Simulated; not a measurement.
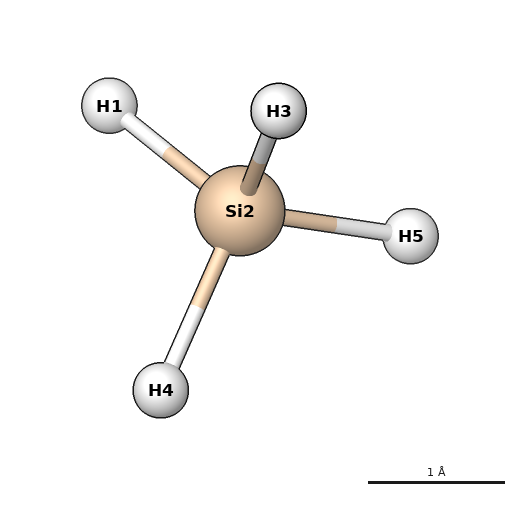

Orthographic view with a scale bar. The computed structure is the end point of a PBE0-D4/def2-TZVP optimisation.

Reconstruct the coordinates (Å) as seen: x to the right, y up, z towards the viewer, origin at the mean of the atomic positions.

```xyz
5
SiH4
H   -0.96   0.78  -0.82
Si   0.00   0.00   0.00
H    0.29   0.74   1.26
H   -0.58  -1.33   0.33
H    1.26  -0.19  -0.76
```

Timing: the PBE0-D4/def2-TZVP relaxation behind this (5 atoms in its input) needed 0.55 s on 2 threads of AMD EPYC 9R45. The host was shared with other jobs. The program was a development build.
